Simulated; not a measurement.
# Sr3EuAl8Si8 (Eu on 25 % of the Sr sites, one arrangement): unfolded bands, part 3 of 3

Wanted: the spectral function A(k,E) of Sr3EuAl8Si8 (Eu on 25 % of the Sr sites, one arrangement) along the parent's path. Spin–orbit coupling is left out of the bands unless a step names it.

DFT, PBE+U, plane-wave PAW, default files, scalar-relativistic.

So far: Starting point; Relaxation; Unfolding onto the small cell.

The structure was built from a prototype and need not be the compound's stable phase.

### 3. Unfolding onto the small cell (continued)

The intensity has structure finer than the step of the table below, so its rows give means over 2 eV, whole bins alone (the curve runs from -21.1 to 1.43 eV). Peaks (eV: height): Si K-beta -1.3: 99.9; Si K-beta, E along x -1.6: 88.5; Si K-beta, E along y -1.6: 88.5; Si K-beta, E along z -1.3: 125; Si L2,3 -7.7: 99.9, -4.1: 30.1.

Shapes are the site's partial DOS without matrix elements, which overweights lines from ligand s bands. Intensity against emission energy less the core level's binding energy, zero at the Fermi level; means over each step; 7 of 10 lines; values in % of the unpolarised maximum:

```csv
emission energy less the core level's binding energy (eV),Si K-beta,"Si K-beta, E along x","Si K-beta, E along y","Si K-beta, E along z","Si L2,3",Al K-beta,"Al K-beta, E along x"
-20,0.378,0.342,0.343,0.448,0.145,0.413,0.350
-18,1.37,1.22,1.22,1.68,0.610,1.42,1.10
-16,0.964,0.898,0.898,1.10,0.414,1.06,0.894
-14,0.434,0.418,0.418,0.467,0.324,0.737,0.738
-12,0.703,0.643,0.643,0.823,1.000,1.66,1.75
-10,3.24,2.60,2.60,4.52,20.4,13.2,15.2
-8,4.74,4.83,4.83,4.56,71.7,41.6,40.0
-6,17.4,21.1,21.1,10.1,10.4,16.8,16.8
-4,47.2,47.6,47.6,46.2,22.3,46.6,46.7
-2,87.6,82.4,82.4,97.9,8.77,83.1,79.3
0,39.3,35.8,35.8,45.6,1.85,19.3,20.4
```

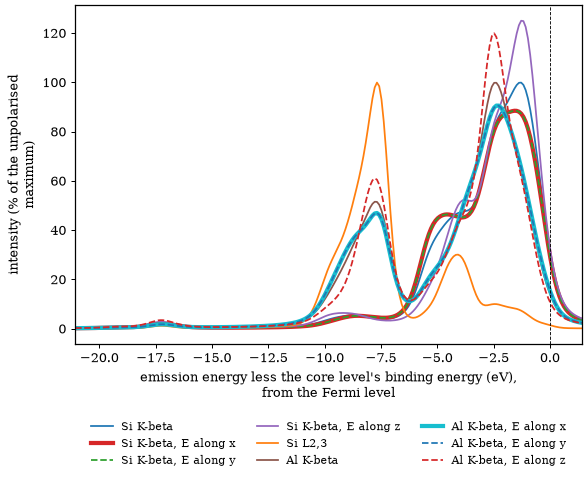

Intensity against emission energy less the core level's binding energy.

Sums over each group's atoms; left-over states aren't shared out by site. Site centres, by row:

```csv
group,element,shell,occupied states,centre of occupied part (eV),centre up to the window's top (eV)
Eu,Eu,6s,0.4302,-4.859,-2.603
Eu,Eu,5p,5.85,-18.12,-18.12
Eu,Eu,5d,1.613,-3.39,-0.6593
Eu,Eu,4f,6.981,-1.999,-1.982
Sr,Sr,5s,1.233,-4.952,-2.678
Sr,Sr,4p,17.54,-17.24,-17.24
Sr,Sr,5p,0.3698,-4.51,-3.996
Si,Si,3s,10.28,-7.07,-6.113
Si,Si,3p,27.17,-2.793,-2.313
Al,Al,3s,6.731,-5.963,-3.523
Al,Al,3p,15.56,-4.301,-2.676
```

Window up to 2.5 eV. Shell moments, by row:

```csv
element,shell,occupied states an atom,centre of occupied part (eV),rms width of occupied part (eV),centre up to the window's top (eV),rms width up to the window's top (eV)
Al,3s,0.8414,-5.963,2.529,-3.523,4.08
Al,3p,1.945,-4.301,3.029,-2.676,3.709
Eu,6s,0.4302,-4.859,3.344,-2.603,4.162
Eu,5p,5.85,-18.12,1.161,-18.12,1.161
Eu,6p*,0.3978,-2.883,2.488,0.5285,2.379
Eu,5d,1.613,-3.39,2.991,-0.6593,3.176
Eu,4f,6.981,-1.999,0.3598,-1.982,0.4389
Si,3s,1.285,-7.07,2.385,-6.113,3.529
Si,3p,3.396,-2.793,2.423,-2.313,2.675
Sr,5s,0.411,-4.952,3.437,-2.678,4.236
Sr,4p,5.847,-17.24,0.09427,-17.24,0.09427
Sr,5p,0.1233,-4.51,2.775,-3.996,3.149
Sr,4d*,0.279,-2.192,1.979,0.9281,1.82
```

The spectra weight each projected shell by its atomic cross section (Dirac–Hartree–Slater) and angular factor, for linear light with the analyser at 54.7° from the polarisation. Broadening, on top of any smearing of the DOS itself: a Gaussian of 0.15 eV and a Lorentzian of 0.05 eV plus 0.03 times the binding energy (full widths), Fermi edge at 300 K. Curves are cut 10 eV under the photon energy, above any shell that the free atom's threshold puts out of reach, or at the lower edge of the window: 11.2 eV at 21.2 eV, 21.1 eV at 150 eV, 21.1 eV at 1253.6 eV, 21.1 eV at 1486.7 eV and 21.1 eV at 5950 eV. A star in tables and legends marks shells that hold the states left over by the projection (1.2 % of the filled ones), a stand-in for orbitals that the files don't project on. Dipole terms alone, which is rough above 3 keV; no background, satellites or final-state effects.

Share of each shell in the spectrum's area (%), by photon energy:

```csv
shell,21.2 eV,150 eV,1253.6 eV,1486.7 eV,5950 eV
Al 3s,6.8,2.6,3.3,3.4,3.4
Al 3p,7.0,4.0,1.0,0.9,0.2
Eu 5p,0.0,2.5,12.9,14.8,31.9
Eu 5d,27.5,0.1,1.2,1.3,1.0
Eu 4f,9.4,60.2,27.3,22.9,3.5
Si 3s,8.6,5.9,7.7,8.0,8.5
Si 3p,26.1,13.0,3.9,3.5,1.0
Sr 4p,0.0,11.2,41.8,44.5,49.3
Sr 4d*,13.8,0.3,0.3,0.3,0.1
```

Cross sections used, in Mb an electron:

```csv
shell,21.2 eV,150 eV,1253.6 eV,1486.7 eV,5950 eV
Al 3s,0.15,0.028,5.1e-4,3.5e-4,1.0e-5
Al 3p,0.070,0.018,6.9e-5,4.0e-5,3.1e-7
Eu 5p,-,0.031,0.0023,0.0017,1.1e-4
Eu 5d,2.6,0.0040,8.0e-4,5.5e-4,1.3e-5
Eu 4f,0.21,0.62,0.0041,0.0022,9.9e-6
Si 3s,0.13,0.041,7.8e-4,5.3e-4,1.6e-5
Si 3p,0.15,0.034,1.5e-4,8.8e-5,7.5e-7
Sr 4p,-,0.046,0.0025,0.0018,5.6e-5
Sr 4d*,2.5,0.028,4.0e-4,2.4e-4,1.8e-6
```

States with weight above 0.08 nearest the zero at M of the zone, within the window kept, -8.8 to 2.8 eV (levels that the program groups as degenerate share a row):

```csv
E (eV),"weight, total",spin
-2.02,0.25,up
-2.00,0.25,up
-1.98,0.28,up
-1.90,0.36,up
-1.20,0.98,up
-1.18,1.00,down
-0.22,0.99,up
-0.17,1.00,down
1.86,0.88,up
1.98,1.00,down
```

The largest force component on a free atom is 0.028 eV/Å, so the atoms are at rest for these settings too. At the Fermi level the DOS is 2.45 states/eV a cell, and on the broadened curves Si 3p holds 48 % of the total there.

### 4. Results

```json
{
 "least gap of the main run, on its meshes and path": "under 0.05 eV or none",
 "weight of the stored levels near the edges (6 eV each way at most) held by levels of under half a state": "13 %, in 12.0 levels a point",
 "strongest listed peak within 13 eV of the zero, at 1486.7 eV": "2.0 eV binding, mostly Eu 4f",
 "strongest listed peak within 13 eV of the zero, at 21.2 eV": "2.0 eV binding, mostly Eu 4f",
 "Eu 4f centre of the filled part": "-2.00 eV (7.0 states an atom)"
}
```

In Sr3EuAl8Si8 (Eu on 25 % of the Sr sites, one arrangement), 80 % of the unfolded weight of the stored levels near the edges (6 eV each way at most) lies in levels of weight 0.8 or more, which follow one band of the small cell, and 13 % in levels under 0.5 (counting the strongest levels, 40 or so a point); close or degenerate levels can share a band's weight without a visible splitting, and the cell has no clear gap on its mesh. At 21.2 eV the valence spectrum has its highest listed peaks within 10.8 eV at 1.2 eV (mixed, Eu 5d leading), 2.0 eV (Eu 4f), 2.5 eV (mixed, Si 3p leading), 4.0 eV (mixed, Si 3p leading) and 7.5 eV (mixed, Si 3s leading). At 1486.7 eV the valence spectrum has its highest listed peak within 13 eV at 2.0 eV (Eu 4f). The shell named is the one with most of the intensity, cross sections included, not always the one with most states there. The state is magnetic, reached from one typed start; no other magnetic start was tried. Band theory can't give the multiplets or the screened and unscreened peaks that open f shells show in photoemission, so the f part is a rough guide. Spin–orbit coupling is left out, which matters for the heavy atoms here. Point labels of the unfolded spectra are those of the small cell's ideal zone; band tables of other cells use their own zones, and a strained cell shifts the points a little. One cell of 20 atoms and one direction of each star were sampled; over many such cells the split levels would merge into broadened bands.

Wall times of the underlying runs (PBE+U, spin-polarised, Sr3EuAl8Si8, 20 atoms, k-mesh 6×6×6, cutoff 420 eV), all on 8 threads of Intel Xeon at 2.60GHz (Ice Lake), shared host:

| run | wall time |
| --- | --- |
| relaxation of atoms | 2.9 min |
| SCF, states at listed k-points, fields at the nuclei and DOS | 2.3 min |

[Logs are printed without paths, hosts, clocks, repeated set-up lines and the standing remarks that a program may print on its own settings, such as how far it seeks lower states.]

[Hosts, paths, dates, database ids (printed as entryN), source tags and the programs' standing remarks are cut or masked in the printed files.]

[Maps of the electrostatic potential energy from the program leave out the sawtooth potential of an applied field or a dipole correction, so their vacuum need not be flat; work functions include it.]
